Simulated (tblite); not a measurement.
Geometry relaxation of C3H12PSi2 (part 1 of 4)

C3H12PSi2, multiplicity 2, computed with GFN2-xTB geometry optimisation, gas phase (tblite 0.8.0).

It belongs to a series of runs on one base structure; here: H added to sp2 C.

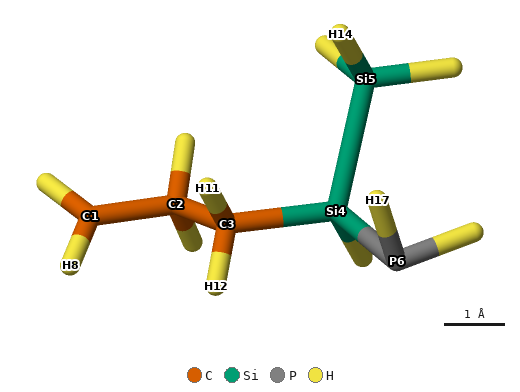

*The input geometry (stick view, seen at a tilt; atoms are numbered from 1 in the order of the input).*

Summary

| quantity | value |
| --- | --- |
| outcome | converged |
| total energy | −500.9624 eV |
| hardware | 1 CPU thread, shared host |
| wall time | 1.1 s |
| peak memory | 0.18 GiB |

Input file
```
{"job": {"kind": "relax", "xc": "GFN2-xTB", "basis": "xTB"}, "charge": 0, "multiplicity": 2}
C     -3.002000    -0.425500     0.833100
C     -1.867200    -0.084000    -0.067900
C     -0.552200    -0.732600     0.438500
Si     0.954100    -0.369600    -0.616500
Si     1.526000     1.851100    -0.438500
P      2.615600    -1.673500     0.122800
H     -3.859000     0.252600     0.889400
H     -3.102900    -1.408800     1.268300
H     -1.757700     0.999200    -0.096800
H     -2.101800    -0.429600    -1.069200
H     -0.365800    -0.408300     1.463600
H     -0.700800    -1.820700     0.477200
H      0.689400    -0.753700    -2.012400
H      1.813200     2.199700     0.969700
H      0.408000     2.715300    -0.931000
H      2.740700     2.137500    -1.241400
H      2.888900    -0.971100     1.329600
H      3.664800    -1.071800    -0.610000
```

The first line tells a small driver script what to run in tblite; the rest is the geometry in Å.

Launch command:
```bash
OMP_NUM_THREADS=1 python <driver script> task.json out
```

What the program printed
```
step      E/eV     max force
  0    -500.77065    1.222
  1    -500.83338    0.516
  2    -500.86133    0.285
  3    -500.87104    0.329
  4    -500.88284    0.294
  5    -500.89076    0.204
  6    -500.89752    0.185
  7    -500.90194    0.160
  8    -500.90526    0.134
  9    -500.90817    0.128
 10    -500.91122    0.154
 11    -500.91404    0.140
 12    -500.91599    0.094
 13    -500.91708    0.073
 14    -500.91777    0.056
 15    -500.91829    0.045
 16    -500.91872    0.049
 17    -500.91913    0.049
 18    -500.91959    0.068
 19    -500.92013    0.076
 20    -500.92067    0.060
 21    -500.92108    0.046
 22    -500.92136    0.045
 23    -500.92161    0.042
 24    -500.92188    0.049
 25    -500.92215    0.046
 26    -500.92239    0.034
 27    -500.92262    0.050
 28    -500.92291    0.068
 29    -500.92328    0.066
 30    -500.92367    0.056
 31    -500.92397    0.045
 32    -500.92419    0.032
 33    -500.92439    0.037
 34    -500.92461    0.039
 35    -500.92484    0.037
 36    -500.92504    0.036
 37    -500.92523    0.039
 38    -500.92544    0.040
 39    -500.92565    0.038
 40    -500.92584    0.036
 41    -500.92599    0.036
 42    -500.92613    0.036
 43    -500.92629    0.033
 44    -500.92649    0.036
 45    -500.92672    0.044
 46    -500.92694    0.039
 47    -500.92711    0.029
 48    -500.92725    0.031
 49    -500.92742    0.033
 50    -500.92765    0.044
 51    -500.92801    0.060
 52    -500.92849    0.068
 53    -500.92903    0.053
 54    -500.92958    0.054
 55    -500.93010    0.059
 56    -500.92970    0.245
 57    -500.93112    0.085
 58    -500.93170    0.063
 59    -500.93362    0.230
 60    -500.93473    0.081
 61    -500.93605    0.084
 62    -500.92885    0.770
 63    -500.93897    0.106
 64    -500.94036    0.067
 65    -500.92611    0.908
 66    -500.94152    0.055
 67    -500.94218    0.035
 68    -500.94217    0.314
 69    -500.94337    0.090
 70    -500.94373    0.099
 71    -500.94487    0.308
 72    -500.94613    0.128
 73    -500.94740    0.054
 74    -500.94897    0.078
 75    -500.94967    0.075
 76    -500.95074    0.081
 77    -500.95192    0.079
 78    -500.95228    0.144
 79    -500.95304    0.059
 80    -500.95339    0.050
 81    -500.95385    0.055
 82    -500.95420    0.056
 83    -500.95478    0.070
 84    -500.95523    0.053
 85    -500.95553    0.044
 86    -500.95570    0.035
 87    -500.95585    0.032
 88    -500.95599    0.037
 89    -500.95615    0.077
 90    -500.95634    0.043
 91    -500.95658    0.038
 92    -500.95688    0.027
 93    -500.95695    0.037
 94    -500.95714    0.047
 95    -500.95738    0.056
 96    -500.95778    0.042
 97    -500.95810    0.031
 98    -500.95824    0.020
 99    -500.95828    0.013
100    -500.95832    0.014
101    -500.95841    0.018
102    -500.95850    0.015
103    -500.95856    0.015
104    -500.95859    0.017
105    -500.95862    0.020
106    -500.95868    0.019
107    -500.95880    0.027
108    -500.95898    0.032
109    -500.95915    0.022
110    -500.95925    0.016
111    -500.95928    0.014
112    -500.95931    0.013
113    -500.95935    0.013
114    -500.95940    0.013
115    -500.95945    0.011
116    -500.95948    0.012
117    -500.95950    0.012
118    -500.95953    0.013
119    -500.95957    0.013
120    -500.95963    0.012
121    -500.95967    0.014
122    -500.95969    0.015
123    -500.95972    0.015
124    -500.95976    0.013
125    -500.95984    0.014
126    -500.95994    0.014
127    -500.96001    0.020
128    -500.96005    0.019
129    -500.96008    0.016
130    -500.96011    0.016
131    -500.96014    0.016
132    -500.96018    0.016
133    -500.96022    0.019
134    -500.96029    0.021
135    -500.96039    0.018
136    -500.96050    0.021
137    -500.96058    0.027
138    -500.96065    0.031
139    -500.96074    0.031
140    -500.96085    0.028
141    -500.96100    0.027
142    -500.96115    0.030
143    -500.96127    0.023
144    -500.96135    0.017
145    -500.96144    0.022
146    -500.96155    0.025
147    -500.96166    0.029
148    -500.96172    0.038
149    -500.96183    0.022
150    -500.96189    0.019
151    -500.96195    0.028
152    -500.96202    0.028
153    -500.96213    0.030
154    -500.96220    0.025
155    -500.96229    0.017
156    -500.96233    0.013
157    -500.96236    0.012
158    -500.96238    0.009
```

Trajectory as extended XYZ (Å, eV, eV/Å), 45 of the 159 frames kept, from step=0 to step=158
```
18
Properties=species:S:1:pos:R:3:forces:R:3 step=0 energy=-500.77065
C    -3.0020   -0.4255    0.8331   -0.3880   0.3660  -0.1900
C    -1.8672   -0.0840   -0.0679    0.0690  -0.3230   1.1760
C    -0.5522   -0.7326    0.4385   -0.8670  -0.3890  -0.0330
Si    0.9541   -0.3696   -0.6165    0.4440   0.3370  -0.3830
Si    1.5260    1.8511   -0.4385   -0.0530   0.6070  -0.1870
P     2.6156   -1.6735    0.1228    0.5850  -0.0810   0.3140
H    -3.8590    0.2526    0.8894    0.5160  -0.4310   0.0430
H    -3.1029   -1.4088    1.2683    0.1030   0.2530  -0.1250
H    -1.7577    0.9992   -0.0968    0.0480   0.0980  -0.1300
H    -2.1018   -0.4296   -1.0692    0.1580  -0.1160  -0.4110
H    -0.3658   -0.4083    1.4636   -0.1070   0.0100   0.0230
H    -0.7008   -1.8207    0.4772   -0.0570   0.1610   0.0830
H     0.6894   -0.7537   -2.0124   -0.0020  -0.1720  -0.0410
H     1.8132    2.1997    0.9697   -0.0340   0.0630  -0.2410
H     0.4080    2.7153   -0.9310    0.4610  -0.1820   0.2030
H     2.7407    2.1375   -1.2414   -0.2810   0.0530   0.2150
H     2.8889   -0.9711    1.3296   -0.1030  -0.1820  -0.7010
H     3.6648   -1.0718   -0.6100   -0.4920  -0.0710   0.3850
18
Properties=species:S:1:pos:R:3:forces:R:3 step=4 energy=-500.88284
C    -3.0147   -0.4218    0.8240   -0.0200   0.0070  -0.0320
C    -1.8728   -0.0922   -0.0392    0.1440  -0.0180  -0.0670
C    -0.5720   -0.7461    0.4387    0.0730  -0.0510  -0.0090
Si    0.9711   -0.3541   -0.6264   -0.0500  -0.1280   0.0500
Si    1.5273    1.8840   -0.4450    0.0180  -0.1570   0.0220
P     2.6337   -1.6989    0.1330   -0.2250  -0.1480  -0.1190
H    -3.8487    0.2434    0.8963   -0.0870   0.0740   0.0550
H    -3.0959   -1.3940    1.2631    0.0080  -0.0830   0.0590
H    -1.7523    0.9929   -0.1023    0.0330   0.0320   0.0180
H    -2.0783   -0.4300   -1.0677    0.0820  -0.0430  -0.0530
H    -0.3772   -0.4132    1.4613   -0.0340  -0.0440   0.0320
H    -0.7123   -1.8278    0.4860   -0.0480  -0.0070   0.0220
H     0.6916   -0.7732   -2.0170    0.0460  -0.0920   0.0600
H     1.8109    2.2110    0.9511    0.0210   0.1370   0.0550
H     0.4347    2.7169   -0.9198   -0.0670   0.2150  -0.0380
H     2.7260    2.1508   -1.2288    0.1050   0.1620  -0.0530
H     2.8863   -0.9734    1.2814    0.0120   0.0760  -0.0340
H     3.6339   -1.0679   -0.5802   -0.0120   0.0680   0.0310
18
Properties=species:S:1:pos:R:3:forces:R:3 step=7 energy=-500.90194
C    -3.0202   -0.4228    0.8153    0.0140  -0.0100  -0.0370
C    -1.8648   -0.0951   -0.0408   -0.0210  -0.0170   0.0170
C    -0.5685   -0.7562    0.4406   -0.0930  -0.0180   0.0740
Si    0.9711   -0.3632   -0.6233   -0.0480  -0.0660  -0.0020
Si    1.5295    1.8835   -0.4464   -0.0300   0.0010  -0.0420
P     2.6166   -1.7265    0.1243    0.0210   0.1580   0.0070
H    -3.8545    0.2488    0.9064    0.1050  -0.0440   0.0030
H    -3.0916   -1.3945    1.2672   -0.0070   0.0480  -0.0050
H    -1.7443    0.9903   -0.1020    0.0470   0.0180   0.0180
H    -2.0548   -0.4344   -1.0693    0.0060  -0.0390  -0.1020
H    -0.3865   -0.4222    1.4641    0.0380  -0.0370   0.0690
H    -0.7247   -1.8361    0.4932    0.0070   0.0050  -0.0120
H     0.6986   -0.7955   -2.0122    0.0230  -0.0540   0.0530
H     1.8122    2.2345    0.9475    0.0110   0.0760   0.0160
H     0.4424    2.7440   -0.9180    0.0470   0.0530   0.0100
H     2.7306    2.1786   -1.2283    0.0150   0.0850  -0.0010
H     2.8846   -0.9673    1.2523   -0.0950  -0.0830   0.0270
H     3.6154   -1.0593   -0.5623   -0.0400  -0.0760  -0.0940
18
Properties=species:S:1:pos:R:3:forces:R:3 step=11 energy=-500.91404
C    -3.0188   -0.4275    0.8014   -0.0130  -0.0160  -0.0150
C    -1.8624   -0.0992   -0.0469    0.0450  -0.0170  -0.0160
C    -0.5774   -0.7644    0.4546    0.0770  -0.0120  -0.0240
Si    0.9583   -0.3727   -0.6171    0.0070   0.1390   0.0180
Si    1.5285    1.8860   -0.4522    0.0280   0.0540   0.0290
P     2.6057   -1.7221    0.1183   -0.0280  -0.0890  -0.0070
H    -3.8407    0.2491    0.9136   -0.0190   0.0740  -0.0010
H    -3.0897   -1.3888    1.2700    0.0180  -0.0420   0.0010
H    -1.7305    0.9874   -0.0989   -0.0100  -0.0470  -0.0260
H    -2.0370   -0.4416   -1.0831    0.0220   0.0410   0.0640
H    -0.3866   -0.4370    1.4806   -0.0480  -0.0300  -0.0050
H    -0.7326   -1.8440    0.4966   -0.0100  -0.0220   0.0170
H     0.7065   -0.8238   -2.0006   -0.0250  -0.0380   0.0020
H     1.8140    2.2636    0.9418   -0.0140  -0.0110  -0.0750
H     0.4574    2.7720   -0.9153    0.0130   0.0030  -0.0080
H     2.7329    2.2132   -1.2260   -0.0510  -0.0040   0.0270
H     2.8640   -0.9769    1.2485   -0.0140   0.0100   0.1040
H     3.5998   -1.0670   -0.5767    0.0200   0.0060  -0.0850
18
Properties=species:S:1:pos:R:3:forces:R:3 step=14 energy=-500.91777
C    -3.0200   -0.4304    0.7948   -0.0140   0.0020   0.0030
C    -1.8583   -0.1029   -0.0477    0.0140  -0.0120   0.0380
C    -0.5752   -0.7688    0.4577    0.0150  -0.0120  -0.0110
Si    0.9561   -0.3634   -0.6144    0.0450  -0.0110  -0.0110
Si    1.5295    1.8933   -0.4529   -0.0250   0.0100  -0.0150
P     2.6012   -1.7253    0.1168   -0.0140   0.0310   0.0070
H    -3.8352    0.2553    0.9157    0.0190   0.0230  -0.0060
H    -3.0873   -1.3895    1.2702    0.0010  -0.0090  -0.0130
H    -1.7263    0.9822   -0.1005   -0.0020   0.0060  -0.0080
H    -2.0285   -0.4406   -1.0832    0.0100  -0.0050  -0.0030
H    -0.3914   -0.4454    1.4861   -0.0300  -0.0150  -0.0090
H    -0.7354   -1.8486    0.4991    0.0320   0.0020  -0.0100
H     0.7064   -0.8370   -1.9950   -0.0250   0.0150   0.0460
H     1.8135    2.2732    0.9339    0.0070   0.0080   0.0440
H     0.4642    2.7821   -0.9153   -0.0400   0.0260  -0.0290
H     2.7291    2.2251   -1.2228    0.0260  -0.0030  -0.0250
H     2.8545   -0.9818    1.2558    0.0110  -0.0340  -0.0050
H     3.5943   -1.0710   -0.5897   -0.0300  -0.0210   0.0080
18
Properties=species:S:1:pos:R:3:forces:R:3 step=18 energy=-500.91959
C    -3.0206   -0.4317    0.7920    0.0290   0.0060  -0.0010
C    -1.8549   -0.1058   -0.0453   -0.0020   0.0070  -0.0410
C    -0.5713   -0.7719    0.4577   -0.0140   0.0120   0.0170
Si    0.9611   -0.3587   -0.6119   -0.0440   0.0310   0.0410
Si    1.5262    1.9022   -0.4551    0.0100   0.0300   0.0100
P     2.5958   -1.7242    0.1174   -0.0100  -0.0570   0.0020
H    -3.8279    0.2629    0.9156    0.0120  -0.0070   0.0080
H    -3.0873   -1.3913    1.2670   -0.0240   0.0070  -0.0100
H    -1.7243    0.9797   -0.1018    0.0100  -0.0020   0.0160
H    -2.0225   -0.4414   -1.0821   -0.0010  -0.0190  -0.0080
H    -0.3986   -0.4527    1.4883    0.0190  -0.0010   0.0200
H    -0.7286   -1.8519    0.4967    0.0280  -0.0060  -0.0290
H     0.7001   -0.8404   -1.9843   -0.0170   0.0090  -0.0090
H     1.8138    2.2786    0.9362   -0.0140   0.0000  -0.0290
H     0.4595    2.7914   -0.9215    0.0000  -0.0050  -0.0070
H     2.7305    2.2294   -1.2258   -0.0230  -0.0070   0.0030
H     2.8535   -0.9909    1.2600    0.0300  -0.0010   0.0020
H     3.5868   -1.0770   -0.5948    0.0090   0.0020   0.0170
18
Properties=species:S:1:pos:R:3:forces:R:3 step=22 energy=-500.92136
C    -3.0162   -0.4311    0.7892   -0.0150   0.0040   0.0020
C    -1.8511   -0.1084   -0.0485    0.0090  -0.0100   0.0180
C    -0.5702   -0.7732    0.4615    0.0180   0.0000   0.0050
Si    0.9596   -0.3486   -0.6021    0.0180   0.0020  -0.0140
Si    1.5227    1.9167   -0.4571   -0.0130  -0.0420  -0.0070
P     2.5877   -1.7322    0.1190   -0.0070   0.0220  -0.0040
H    -3.8165    0.2698    0.9178   -0.0110   0.0090   0.0150
H    -3.0931   -1.3915    1.2602   -0.0080  -0.0070  -0.0130
H    -1.7193    0.9772   -0.1002    0.0090  -0.0070  -0.0170
H    -2.0157   -0.4472   -1.0844    0.0040   0.0000  -0.0060
H    -0.4029   -0.4613    1.4952    0.0000  -0.0070   0.0120
H    -0.7142   -1.8559    0.4867   -0.0130   0.0130  -0.0050
H     0.6888   -0.8396   -1.9719    0.0010   0.0330   0.0130
H     1.8110    2.2860    0.9345   -0.0130   0.0270  -0.0120
H     0.4538    2.8008   -0.9304    0.0180  -0.0100   0.0070
H     2.7279    2.2327   -1.2296   -0.0160   0.0070  -0.0010
H     2.8603   -1.0033    1.2623    0.0120  -0.0160  -0.0040
H     3.5787   -1.0847   -0.5939    0.0090  -0.0180   0.0100
18
Properties=species:S:1:pos:R:3:forces:R:3 step=25 energy=-500.92215
C    -3.0160   -0.4300    0.7887   -0.0030  -0.0040  -0.0040
C    -1.8484   -0.1105   -0.0484   -0.0270   0.0150   0.0030
C    -0.5671   -0.7730    0.4642   -0.0200   0.0030  -0.0030
Si    0.9605   -0.3434   -0.5990    0.0150  -0.0420   0.0130
Si    1.5200    1.9160   -0.4583    0.0030   0.0190  -0.0010
P     2.5834   -1.7336    0.1190    0.0160   0.0180   0.0020
H    -3.8140    0.2738    0.9214    0.0140  -0.0030   0.0070
H    -3.0978   -1.3928    1.2550   -0.0060   0.0060  -0.0180
H    -1.7159    0.9749   -0.1022    0.0030  -0.0040  -0.0140
H    -2.0129   -0.4499   -1.0857    0.0160   0.0010   0.0390
H    -0.4038   -0.4656    1.5003   -0.0020  -0.0100  -0.0060
H    -0.7101   -1.8553    0.4813   -0.0060  -0.0100   0.0140
H     0.6840   -0.8325   -1.9662    0.0010   0.0210  -0.0200
H     1.8070    2.2931    0.9306   -0.0080   0.0250   0.0050
H     0.4544    2.8017   -0.9329   -0.0040  -0.0040  -0.0020
H     2.7232    2.2343   -1.2312    0.0030   0.0050  -0.0100
H     2.8663   -1.0104    1.2635   -0.0040  -0.0150  -0.0030
H     3.5785   -1.0906   -0.5917    0.0090  -0.0200  -0.0030
18
Properties=species:S:1:pos:R:3:forces:R:3 step=29 energy=-500.92328
C    -3.0170   -0.4288    0.7855    0.0000   0.0100   0.0040
C    -1.8469   -0.1111   -0.0464    0.0340  -0.0050   0.0010
C    -0.5670   -0.7748    0.4688    0.0120  -0.0240   0.0080
Si    0.9633   -0.3426   -0.5901   -0.0230   0.0360  -0.0100
Si    1.5169    1.9215   -0.4600    0.0060   0.0020   0.0090
P     2.5802   -1.7375    0.1194    0.0220  -0.0620   0.0010
H    -3.8056    0.2817    0.9303   -0.0090   0.0170   0.0120
H    -3.1068   -1.3951    1.2414   -0.0070  -0.0180  -0.0080
H    -1.7094    0.9721   -0.1086   -0.0140   0.0280   0.0160
H    -2.0032   -0.4560   -1.0804   -0.0180  -0.0210  -0.0350
H    -0.4072   -0.4768    1.5076    0.0000   0.0070   0.0030
H    -0.7058   -1.8580    0.4773   -0.0240  -0.0080   0.0180
H     0.6768   -0.8174   -1.9613    0.0170   0.0090  -0.0070
H     1.7986    2.3139    0.9256    0.0020   0.0150   0.0080
H     0.4529    2.8053   -0.9390   -0.0260  -0.0030  -0.0130
H     2.7171    2.2406   -1.2371    0.0100   0.0000  -0.0050
H     2.8739   -1.0256    1.2664   -0.0040   0.0120   0.0140
H     3.5804   -1.1052   -0.5910    0.0200   0.0040  -0.0150
```

Hardware: one thread of Arm Neoverse V2. The machine was shared with other jobs.
